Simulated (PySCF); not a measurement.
# C₅H₈Si: core binding energies at several levels of theory, part 3 of 4

PySCF 2.14.0. Atoms count from 0. The steps go on from the part before.

### 6 Core-electron binding energies: HF, X2C

What the job is given:

```
{"job": {"kind": "xps", "xc": "HF"}, "charge": 0, "multiplicity": 1}
C      2.987176    -0.601908    -0.307614
C      1.826061    -0.276922    -0.441570
C      0.444150     0.110328    -0.573663
C     -0.663309    -0.924762    -0.203474
C     -1.796469     0.020922     0.266431
Si    -0.444345     1.292014     0.645367
H      4.015008    -0.889997    -0.193508
H      0.252270     0.497835    -1.590890
H     -0.307133    -1.540738     0.637606
H     -0.925409    -1.613817    -1.023040
H     -2.422971     0.351095    -0.577703
H     -2.452683    -0.366159     1.057373
H      0.098948     1.199610     2.032833
H     -0.618546     2.727507     0.264054
```

With the program's defaults for keys left out, this is: delta-SCF UKS HF, pcX-2 on the ionised atom, pcseg-1 elsewhere, spin-free X2C.

Log:

```text
ground state, core basis on atom 0 (C), 159 functions
  cycle   1  E = -483.33347783  |g| = 4.27e-01
  cycle   2  E = -483.39997964  |g| = 1.73e-01
  cycle   3  E = -483.40737418  |g| = 8.74e-02
  cycle   4  E = -483.40962980  |g| = 1.79e-02
  cycle   5  E = -483.40971291  |g| = 4.24e-03
  cycle   6  E = -483.40971952  |g| = 8.66e-04
  cycle   7  E = -483.40972004  |g| = 3.02e-04
  E(ground) = -483.40972004 Eh
hole in C 1s of atom 0
  cycle   1  E = -472.18750764  |g| = 1.49e+00
  cycle   2  E = -472.44979189  |g| = 9.43e-01
  cycle   3  E = -472.74395383  |g| = 1.93e-01
  cycle   4  E = -472.76032017  |g| = 5.50e-02
  cycle   5  E = -472.76253412  |g| = 2.55e-02
  cycle   6  E = -472.76443846  |g| = 2.15e-02
  cycle   7  E = -472.76681052  |g| = 1.75e-02
  cycle   8  E = -472.76948916  |g| = 1.05e-02
  cycle   9  E = -472.77000729  |g| = 2.45e-03
  cycle  10  E = -472.77000963  |g| = 1.75e-03
  cycle  11  E = -472.77001640  |g| = 5.66e-04
  cycle  12  E = -472.77001708  |g| = 2.94e-04
  E(ion) = -472.77001708 Eh   <S^2> = 1.0572   hole on atom = 1.000   binding energy = 289.521 eV
ground state, core basis on atom 1 (C), 159 functions
  cycle   1  E = -483.41080525  |g| = 2.68e-02
  cycle   2  E = -483.41087154  |g| = 8.95e-03
  cycle   3  E = -483.41088537  |g| = 5.55e-03
  cycle   4  E = -483.41089263  |g| = 3.58e-04
  E(ground) = -483.41089263 Eh
hole in C 1s of atom 1
  cycle   1  E = -472.17349167  |g| = 1.50e+00
  cycle   2  E = -472.37497910  |g| = 1.00e+00
  cycle   3  E = -472.71017442  |g| = 2.32e-01
  cycle   4  E = -472.73294523  |g| = 5.64e-02
  cycle   5  E = -472.73545798  |g| = 2.89e-02
  cycle   6  E = -472.73732989  |g| = 2.71e-02
  cycle   7  E = -472.74051400  |g| = 2.54e-02
  cycle   8  E = -472.74805842  |g| = 1.81e-02
  cycle   9  E = -472.75030251  |g| = 7.11e-03
  cycle  10  E = -472.75009630  |g| = 8.05e-03
  cycle  11  E = -472.75042603  |g| = 1.34e-03
  cycle  12  E = -472.75042454  |g| = 1.15e-03
  cycle  13  E = -472.75042822  |g| = 7.66e-04
  cycle  14  E = -472.75043099  |g| = 1.81e-04
  E(ion) = -472.75043099 Eh   <S^2> = 1.2948   hole on atom = 1.000   binding energy = 290.086 eV
ground state, core basis on atom 2 (C), 159 functions
  cycle   1  E = -483.41020761  |g| = 3.09e-02
  cycle   2  E = -483.41033831  |g| = 6.42e-03
  cycle   3  E = -483.41034870  |g| = 2.98e-03
  cycle   4  E = -483.41035112  |g| = 5.13e-04
  cycle   5  E = -483.41035130  |g| = 1.93e-04
  E(ground) = -483.41035130 Eh
hole in C 1s of atom 2
  cycle   1  E = -472.16393063  |g| = 1.51e+00
  cycle   2  E = -472.46176856  |g| = 8.75e-01
  cycle   3  E = -472.72591844  |g| = 1.61e-01
  cycle   4  E = -472.73650128  |g| = 5.96e-02
  cycle   5  E = -472.73842021  |g| = 1.78e-02
  cycle   6  E = -472.73888296  |g| = 1.03e-02
  cycle   7  E = -472.73915101  |g| = 4.81e-03
  cycle   8  E = -472.73922302  |g| = 2.64e-03
  cycle   9  E = -472.73924927  |g| = 2.31e-03
  cycle  10  E = -472.73927509  |g| = 2.14e-03
  cycle  11  E = -472.73932810  |g| = 1.81e-03
  cycle  12  E = -472.73941363  |g| = 1.02e-03
  cycle  13  E = -472.73943526  |g| = 5.32e-04
  cycle  14  E = -472.73943826  |g| = 2.35e-04
  E(ion) = -472.73943826 Eh   <S^2> = 0.8137   hole on atom = 1.000   binding energy = 290.370 eV
ground state, core basis on atom 3 (C), 159 functions
  cycle   1  E = -483.40936892  |g| = 2.97e-02
  cycle   2  E = -483.40949010  |g| = 7.19e-03
  cycle   3  E = -483.40950075  |g| = 4.01e-03
  cycle   4  E = -483.40950480  |g| = 8.08e-04
  cycle   5  E = -483.40950501  |g| = 2.62e-04
  E(ground) = -483.40950501 Eh
hole in C 1s of atom 3
  cycle   1  E = -472.16042229  |g| = 1.50e+00
  cycle   2  E = -472.47714540  |g| = 8.53e-01
  cycle   3  E = -472.72321821  |g| = 1.22e-01
  cycle   4  E = -472.72992846  |g| = 2.95e-02
  cycle   5  E = -472.73063315  |g| = 1.93e-02
  cycle   6  E = -472.73112249  |g| = 1.15e-02
  cycle   7  E = -472.73147853  |g| = 4.83e-03
  cycle   8  E = -472.73154378  |g| = 2.00e-03
  cycle   9  E = -472.73155582  |g| = 1.43e-03
  cycle  10  E = -472.73156325  |g| = 1.28e-03
  cycle  11  E = -472.73157516  |g| = 1.11e-03
  cycle  12  E = -472.73159184  |g| = 8.68e-04
  cycle  13  E = -472.73160431  |g| = 6.48e-04
  cycle  14  E = -472.73161227  |g| = 3.97e-04
  E(ion) = -472.73161227 Eh   <S^2> = 0.8029   hole on atom = 1.000   binding energy = 290.560 eV
ground state, core basis on atom 4 (C), 159 functions
  cycle   1  E = -483.40894224  |g| = 2.68e-02
  cycle   2  E = -483.40901959  |g| = 4.59e-03
  cycle   3  E = -483.40902475  |g| = 2.07e-03
  cycle   4  E = -483.40902591  |g| = 3.44e-04
  E(ground) = -483.40902591 Eh
hole in C 1s of atom 4
  cycle   1  E = -472.18539427  |g| = 1.50e+00
  cycle   2  E = -472.52807125  |g| = 8.17e-01
  cycle   3  E = -472.75189972  |g| = 1.08e-01
  cycle   4  E = -472.75701168  |g| = 2.22e-02
  cycle   5  E = -472.75761574  |g| = 1.52e-02
  cycle   6  E = -472.75794885  |g| = 9.46e-03
  cycle   7  E = -472.75814359  |g| = 3.37e-03
  cycle   8  E = -472.75816984  |g| = 1.09e-03
  cycle   9  E = -472.75817192  |g| = 3.42e-04
  E(ion) = -472.75817192 Eh   <S^2> = 0.7887   hole on atom = 1.000   binding energy = 289.824 eV
ground state, core basis on atom 5 (Si), 170 functions
  cycle   1  E = -483.47533740  |g| = 7.31e-02
  cycle   2  E = -483.47555069  |g| = 8.25e-03
  cycle   3  E = -483.47556464  |g| = 3.19e-03
  cycle   4  E = -483.47556755  |g| = 8.15e-04
  cycle   5  E = -483.47556787  |g| = 2.85e-04
  E(ground) = -483.47556787 Eh
hole in Si 1s of atom 5
  cycle   1  E = -414.53058409  |g| = 4.32e+00
  cycle   2  E = -415.47204113  |g| = 1.03e+00
  cycle   3  E = -415.58822763  |g| = 1.04e-01
  cycle   4  E = -415.59216697  |g| = 3.05e-02
  cycle   5  E = -415.59264002  |g| = 1.06e-02
  cycle   6  E = -415.59272524  |g| = 4.84e-03
  cycle   7  E = -415.59276365  |g| = 2.37e-03
  cycle   8  E = -415.59278322  |g| = 1.31e-03
  cycle   9  E = -415.59279061  |g| = 7.53e-04
  cycle  10  E = -415.59279305  |g| = 5.42e-04
  cycle  11  E = -415.59279436  |g| = 4.79e-04
  E(ion) = -415.59279436 Eh   <S^2> = 0.7565   hole on atom = 1.000   binding energy = 1847.184 eV
hole in Si 2p of atom 5
  cycle   1  E = -479.24292169  |g| = 1.21e+00
  cycle   2  E = -479.53047260  |g| = 4.26e-01
  cycle   3  E = -479.57129801  |g| = 4.20e-02
  cycle   4  E = -479.57232105  |g| = 2.33e-02
  cycle   5  E = -479.57269591  |g| = 1.03e-02
  cycle   6  E = -479.57284188  |g| = 5.97e-03
  cycle   7  E = -479.57295017  |g| = 3.23e-03
  cycle   8  E = -479.57299540  |g| = 1.52e-03
  cycle   9  E = -479.57300475  |g| = 1.00e-03
  cycle  10  E = -479.57300864  |g| = 8.60e-04
  cycle  11  E = -479.57301273  |g| = 7.68e-04
  cycle  12  E = -479.57301940  |g| = 6.39e-04
  cycle  13  E = -479.57302498  |g| = 5.25e-04
  cycle  14  E = -479.57303034  |g| = 3.60e-04
  E(ion) = -479.57303034 Eh   <S^2> = 0.7727   hole on atom = 1.002   binding energy = 106.193 eV
  2p3/2 = 106.002 eV   2p1/2 = 106.597 eV
```

Wall time 76 s (1 thread of Arm Neoverse N1, shared host); peak memory 0.69 GiB.

Binding energies by hole, beside the orbital energy of the ground state; the difference holds orbital relaxation and, for a density functional, its self-interaction error:

```
       hole  stands for                                       environment  ΔSCF (eV; 2p as the shell's mean)  −ε (eV)   ⟨S²⟩
  C1s on C0          C0                            terminal alkyne carbon                  289.52 (doubtful)    305.4  1.057
  C1s on C1          C1                                     alkyne carbon                  290.09 (doubtful)    305.8  1.295
  C1s on C2          C2                   propargylic sp3 CH bonded to Si                             290.37    306.0  0.814
  C1s on C3          C3                                 sp3 CH2 in a ring                             290.56    306.1  0.803
  C1s on C4          C4                              sp3 CH2 bonded to Si                             289.82    305.4  0.789
Si1s on Si5         Si5  silicon bonded to 2 C, 2 H, in a 4-membered ring                            1847.18   1876.1  0.756
Si2p on Si5         Si5  silicon bonded to 2 C, 2 H, in a 4-membered ring                             106.20    115.2  0.773
```

Doubtful: the ion did not converge, its hole moved, or its ⟨S²⟩ is well above 0.75.

With the spin-orbit splitting: Si5 2p3/2 106.00, 2p1/2 106.60 eV. The table gives each 2p level as the mean over the whole 2p shell (two parts 2p3/2, one part 2p1/2), which differs a little from the single hole in the log.

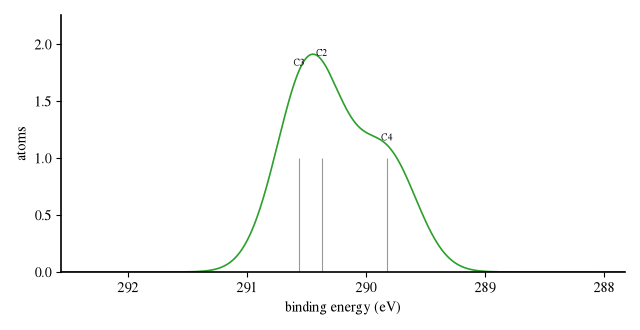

The C1s photoelectron lines, weighted by the number of atoms. Only 3 of the 5 C atoms are covered by sound results. Lines are broadened to a width of 0.60 eV (Gaussian).

### 7 X-ray photoelectron lines: SCAN, X2C

Settings changed since step 6:

```diff
@@ -1,2 +1,2 @@
-{"job": {"kind": "xps", "xc": "HF"}, "charge": 0, "multiplicity": 1}
+{"job": {"kind": "xps", "basis": "pcX-1"}, "charge": 0, "multiplicity": 1}
 C      2.987176    -0.601908    -0.307614
```

Method: delta-SCF UKS SCAN, pcX-1 on the ionised atom, pcseg-1 elsewhere, spin-free X2C.

Log:

```text
ground state, core basis on atom 0 (C), 138 functions
  cycle   1  E = -485.12882726  |g| = 5.28e-01
  cycle   2  E = -485.06941081  |g| = 6.81e-01
  cycle   3  E = -485.20396763  |g| = 1.19e-01
  cycle   4  E = -485.20637176  |g| = 8.07e-02
  cycle   5  E = -485.20792624  |g| = 2.54e-02
  cycle   6  E = -485.20809350  |g| = 5.31e-03
  cycle   7  E = -485.20809978  |g| = 1.18e-03
  cycle   8  E = -485.20810132  |g| = 3.77e-04
  E(ground) = -485.24960814 Eh
hole in C 1s of atom 0
  cycle   1  E = -473.98213445  |g| = 1.50e+00
  cycle   2  E = -471.37349298  |g| = 2.36e+00
  cycle   3  E = -474.23937761  |g| = 7.19e-01
  cycle   4  E = -474.43958260  |g| = 5.00e-01
  cycle   5  E = -474.52560418  |g| = 2.67e-01
  cycle   6  E = -474.55771835  |g| = 6.20e-02
  cycle   7  E = -474.56012222  |g| = 1.61e-02
  cycle   8  E = -474.56040694  |g| = 8.69e-03
  cycle   9  E = -474.56056388  |g| = 5.70e-03
  cycle  10  E = -474.56064679  |g| = 3.28e-03
  cycle  11  E = -474.56066275  |g| = 1.61e-03
  cycle  12  E = -474.56066440  |g| = 4.18e-04
  E(ion) = -474.60139575 Eh   <S^2> = 0.8216   hole on atom = 1.000   binding energy = 289.753 eV
ground state, core basis on atom 1 (C), 138 functions
  cycle   1  E = -485.20625065  |g| = 6.34e-02
  cycle   2  E = -485.19917615  |g| = 1.75e-01
  cycle   3  E = -485.20720429  |g| = 9.28e-03
  cycle   4  E = -485.20722049  |g| = 5.12e-03
  cycle   5  E = -485.20722536  |g| = 6.17e-04
  cycle   6  E = -485.20722633  |g| = 2.80e-04
  E(ground) = -485.24883614 Eh
hole in C 1s of atom 1
  cycle   1  E = -473.96616384  |g| = 1.51e+00
  cycle   2  E = -471.88715163  |g| = 2.27e+00
  cycle   3  E = -474.28522396  |g| = 6.15e-01
  cycle   4  E = -474.39222198  |g| = 5.22e-01
  cycle   5  E = -474.49475791  |g| = 2.68e-01
  cycle   6  E = -474.52888527  |g| = 8.38e-02
  cycle   7  E = -474.53316140  |g| = 1.77e-02
  cycle   8  E = -474.53360267  |g| = 1.02e-02
  cycle   9  E = -474.53394906  |g| = 6.77e-03
  cycle  10  E = -474.53414443  |g| = 3.69e-03
  cycle  11  E = -474.53417491  |g| = 2.53e-03
  cycle  12  E = -474.53418559  |g| = 1.07e-03
  cycle  13  E = -474.53418856  |g| = 5.16e-04
  cycle  14  E = -474.53418870  |g| = 2.83e-04
  E(ion) = -474.57485742 Eh   <S^2> = 0.8664   hole on atom = 1.000   binding energy = 290.454 eV
ground state, core basis on atom 2 (C), 138 functions
  cycle   1  E = -485.20612775  |g| = 4.66e-02
  cycle   2  E = -485.20443681  |g| = 9.13e-02
  cycle   3  E = -485.20646675  |g| = 2.43e-02
  cycle   4  E = -485.20661810  |g| = 5.20e-03
  cycle   5  E = -485.20662546  |g| = 1.22e-03
  cycle   6  E = -485.20662637  |g| = 2.83e-04
  E(ground) = -485.24753056 Eh
hole in C 1s of atom 2
  cycle   1  E = -473.94152900  |g| = 1.52e+00
  cycle   2  E = -472.84718910  |g| = 2.04e+00
  cycle   3  E = -474.27701167  |g| = 6.89e-01
  cycle   4  E = -474.36682990  |g| = 5.29e-01
  cycle   5  E = -474.51977255  |g| = 8.14e-02
  cycle   6  E = -474.52257692  |g| = 2.43e-02
  cycle   7  E = -474.52292823  |g| = 5.82e-03
  cycle   8  E = -474.52296028  |g| = 3.67e-03
  cycle   9  E = -474.52297679  |g| = 2.25e-03
  cycle  10  E = -474.52299119  |g| = 1.42e-03
  cycle  11  E = -474.52300142  |g| = 9.49e-04
  cycle  12  E = -474.52300502  |g| = 6.61e-04
  cycle  13  E = -474.52300641  |g| = 3.40e-04
  E(ion) = -474.56334221 Eh   <S^2> = 0.7730   hole on atom = 1.000   binding energy = 290.732 eV
ground state, core basis on atom 3 (C), 138 functions
  cycle   1  E = -485.20582154  |g| = 4.12e-02
  cycle   2  E = -485.20543686  |g| = 5.53e-02
  cycle   3  E = -485.20615547  |g| = 1.13e-02
  cycle   4  E = -485.20616772  |g| = 9.26e-03
  cycle   5  E = -485.20619065  |g| = 9.77e-04
  cycle   6  E = -485.20619153  |g| = 3.14e-04
  E(ground) = -485.24690816 Eh
hole in C 1s of atom 3
  cycle   1  E = -473.94513769  |g| = 1.51e+00
  cycle   2  E = -472.75020184  |g| = 2.09e+00
  cycle   3  E = -474.35969314  |g| = 5.57e-01
  cycle   4  E = -474.33599016  |g| = 5.68e-01
  cycle   5  E = -474.51225017  |g| = 1.29e-01
  cycle   6  E = -474.52047230  |g| = 3.74e-02
  cycle   7  E = -474.52116933  |g| = 7.22e-03
  cycle   8  E = -474.52120159  |g| = 3.85e-03
  cycle   9  E = -474.52121479  |g| = 1.70e-03
  cycle  10  E = -474.52121947  |g| = 9.11e-04
  cycle  11  E = -474.52122288  |g| = 6.22e-04
  cycle  12  E = -474.52122281  |g| = 4.43e-04
  E(ion) = -474.56130906 Eh   <S^2> = 0.7723   hole on atom = 1.000   binding energy = 290.770 eV
ground state, core basis on atom 4 (C), 138 functions
  cycle   1  E = -485.20497110  |g| = 4.47e-02
  cycle   2  E = -485.20451047  |g| = 6.02e-02
  cycle   3  E = -485.20540071  |g| = 8.60e-03
  cycle   4  E = -485.20539207  |g| = 9.91e-03
  cycle   5  E = -485.20542055  |g| = 9.96e-04
  cycle   6  E = -485.20542071  |g| = 3.28e-04
  E(ground) = -485.24650229 Eh
hole in C 1s of atom 4
  cycle   1  E = -473.96595539  |g| = 1.51e+00
  cycle   2  E = -472.92709083  |g| = 1.99e+00
  cycle   3  E = -474.45632491  |g| = 4.09e-01
  cycle   4  E = -474.47703468  |g| = 3.32e-01
  cycle   5  E = -474.52794644  |g| = 1.75e-01
  cycle   6  E = -474.54351645  |g| = 3.98e-02
  cycle   7  E = -474.54431313  |g| = 7.00e-03
  cycle   8  E = -474.54434065  |g| = 3.62e-03
  cycle   9  E = -474.54435044  |g| = 1.27e-03
  cycle  10  E = -474.54435322  |g| = 5.27e-04
  cycle  11  E = -474.54435221  |g| = 3.46e-04
  E(ion) = -474.58417756 Eh   <S^2> = 0.7692   hole on atom = 1.000   binding energy = 290.137 eV
ground state, core basis on atom 5 (Si), 150 functions
  cycle   1  E = -485.30327039  |g| = 1.82e-01
  cycle   2  E = -485.30295661  |g| = 5.46e-02
  cycle   3  E = -485.30254801  |g| = 6.29e-02
  cycle   4  E = -485.30359380  |g| = 1.71e-02
  cycle   5  E = -485.30364876  |g| = 8.86e-03
  cycle   6  E = -485.30366940  |g| = 6.84e-04
  cycle   7  E = -485.30366954  |g| = 1.10e-04
  E(ground) = -485.30259231 Eh
hole in Si 1s of atom 5
  cycle   1  E = -416.37383829  |g| = 4.35e+00
  cycle   2  E = -415.69474051  |g| = 2.38e+00
  cycle   3  E = -414.50154842  |g| = 2.16e+00
  cycle   4  E = -417.34657071  |g| = 4.03e-01
  cycle   5  E = -417.30347335  |g| = 4.89e-01
  cycle   6  E = -417.42923966  |g| = 1.57e-01
  cycle   7  E = -417.44119432  |g| = 4.27e-02
  cycle   8  E = -417.44208259  |g| = 1.37e-02
  cycle   9  E = -417.44219617  |g| = 2.95e-03
  cycle  10  E = -417.44220138  |g| = 8.69e-04
  cycle  11  E = -417.44220198  |g| = 4.76e-04
  E(ion) = -417.44966532 Eh   <S^2> = 0.7528   hole on atom = 1.000   binding energy = 1846.372 eV
hole in Si 2p of atom 5
  cycle   1  E = -481.03011781  |g| = 1.23e+00
  cycle   2  E = -480.40338208  |g| = 1.38e+00
  cycle   3  E = -481.16555282  |g| = 5.49e-01
  cycle   4  E = -481.31389343  |g| = 3.00e-01
  cycle   5  E = -481.34317991  |g| = 1.83e-01
  cycle   6  E = -481.36173877  |g| = 2.11e-02
  cycle   7  E = -481.36198733  |g| = 6.56e-03
  cycle   8  E = -481.36201364  |g| = 2.62e-03
  cycle   9  E = -481.36201792  |g| = 1.12e-03
  cycle  10  E = -481.36201793  |g| = 5.48e-04
  cycle  11  E = -481.36201974  |g| = 4.06e-04
  E(ion) = -481.37248179 Eh   <S^2> = 0.7527   hole on atom = 1.002   binding energy = 106.944 eV
  2p3/2 = 106.723 eV   2p1/2 = 107.343 eV
```

Run time: 86 s. Hardware: 1 thread of Arm Neoverse N1, shared host; peak memory 0.54 GiB.

Binding energies by hole, beside the orbital energy of the ground state; the difference holds orbital relaxation and, for a density functional, its self-interaction error:

```
       hole  stands for                                       environment  ΔSCF (eV; 2p as the shell's mean)  −ε (eV)   ⟨S²⟩
  C1s on C0          C0                            terminal alkyne carbon                             289.75    273.1  0.822
  C1s on C1          C1                                     alkyne carbon                  290.45 (doubtful)    273.5  0.866
  C1s on C2          C2                   propargylic sp3 CH bonded to Si                             290.73    274.2  0.773
  C1s on C3          C3                                 sp3 CH2 in a ring                             290.77    274.1  0.772
  C1s on C4          C4                              sp3 CH2 bonded to Si                             290.14    273.5  0.769
Si1s on Si5         Si5  silicon bonded to 2 C, 2 H, in a 4-membered ring                            1846.37   1793.5  0.753
Si2p on Si5         Si5  silicon bonded to 2 C, 2 H, in a 4-membered ring                             106.93     96.4  0.753
```

Doubtful: the ion did not converge, its hole moved, or its ⟨S²⟩ is well above 0.75.

With the spin-orbit splitting: Si5 2p3/2 106.72, 2p1/2 107.34 eV. The table gives each 2p level as the mean over the whole 2p shell (two parts 2p3/2, one part 2p1/2), which differs a little from the single hole in the log.

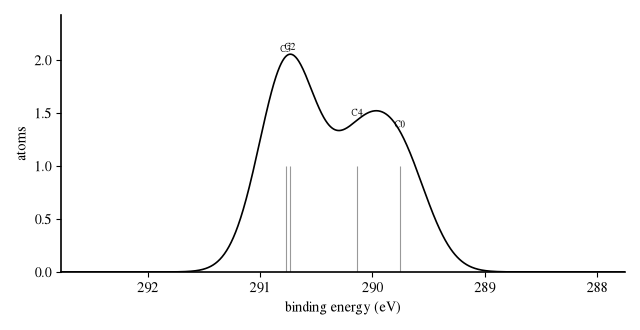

The C1s photoelectron lines, weighted by the number of atoms. Only 4 of the 5 C atoms are covered by sound results. Lines are broadened to a width of 0.60 eV (Gaussian).

[end of part 3 of 4]
